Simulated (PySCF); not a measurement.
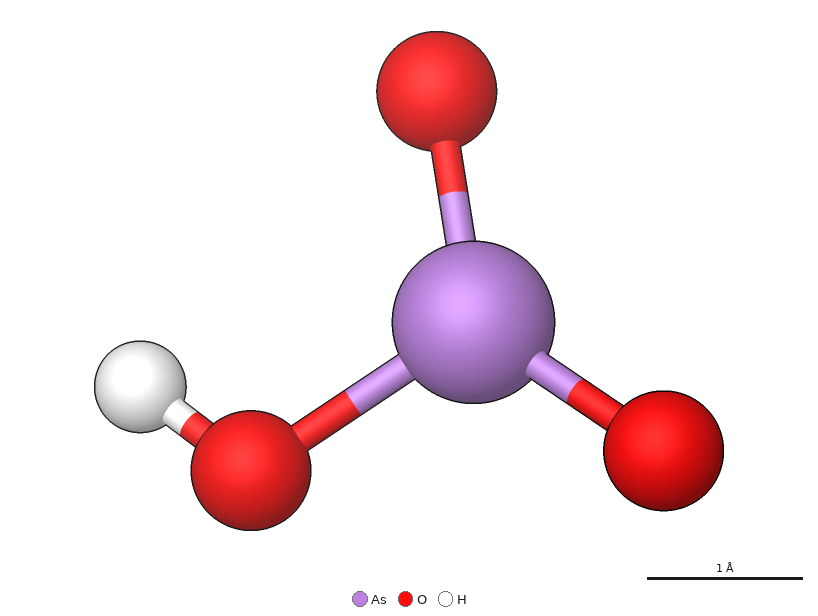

The picture shows a molecular structure as a ball-and-stick model.

> Which formula does it have?

AsHO₃, 5 atoms: 1 arsenic, 1 hydrogen and 3 oxygen.

> What is the point group of this geometry?

Cs.

> How many bonds of each kind are drawn?

3 As–O, 1 O–H. Sticks follow a distance rule.

More results for the same structure follow; atom numbers are the same in all pictures, views and colours differ. The geometry was computed by an optimisation with PBE0/def2-TZVP.

**Geometry**

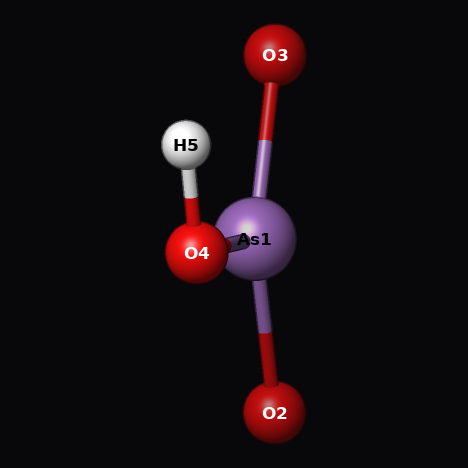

As1 lies behind O4. The molecule seen a little off the O4–As1 bond, O4 in front. Atoms fade into the background with distance from the viewer.

> What is the torsion angle H5–O4–As1–O2? The sign is positive where the front bond must turn clockwise to cover the back bond.

180°, antiperiplanar (anti).

**Electronic properties**

Level of theory: RKS-based PBE0, As def2-TZVP, O def2-TZVP, H def2-TZVP; non-relativistic; density fitting (PySCF 2.14.0).

> Give the dipole moment at this level.

2.82 D.

> What is the harmonic zero-point energy?

53.8 kJ/mol.

> Estimate the ideal-gas entropy at 298 K (rigid rotor, harmonic).

296.9 J/(mol K).

> What is the HOMO energy (Kohn–Sham orbital)?

−9.51 eV.

**Vibrations**

Harmonic vibrations computed with RKS-based PBE0, As def2-TZVP, O def2-TZVP, H def2-TZVP; non-relativistic; density fitting (PySCF 2.14.0) at a stationary point of the same level.

> List the wavenumbers.

9 modes: 257, 288, 309, 468, 758, 980, 1023, 1103, 3804 cm⁻¹.

**Bond orders**

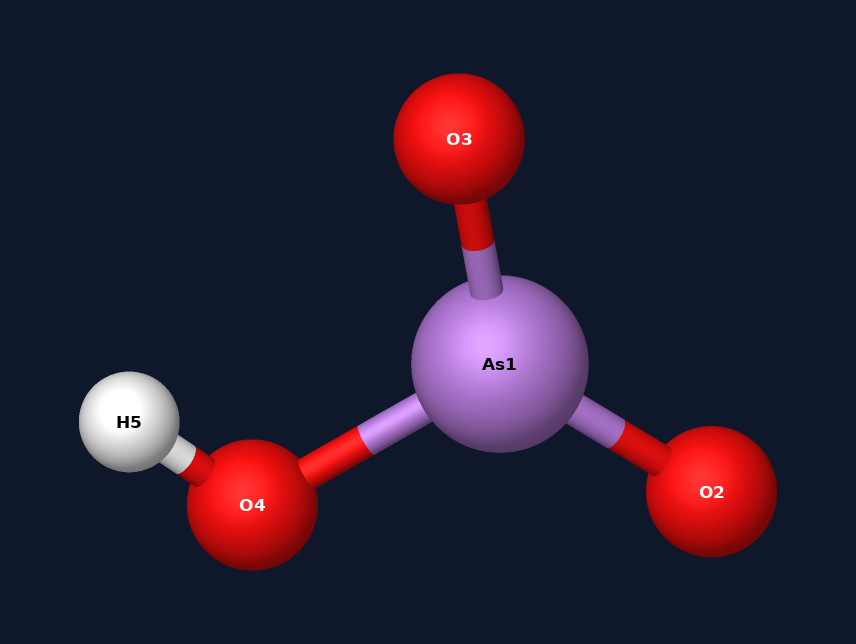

Every bond is drawn as one stick. Method: PBE0/def2-TZVP (PySCF 2.14.0).

> Which bond has the lowest Mayer bond order?

O4–H5, 0.85, at 0.968 Å.

List the Mayer bond orders of As1–O2, As1–O3, As1–O4, O4–H5.

```
  bond  Mayer order  length (Å)
As1–O2         1.91       1.597
As1–O3         1.87       1.604
As1–O4         1.10       1.730
 O4–H5         0.85       0.968
```

Cost: the PySCF run behind this (5 atoms in its input) needed 86 s of wall time on 4 threads of Arm Neoverse V2. The host was shared with other jobs, which can slow a run.
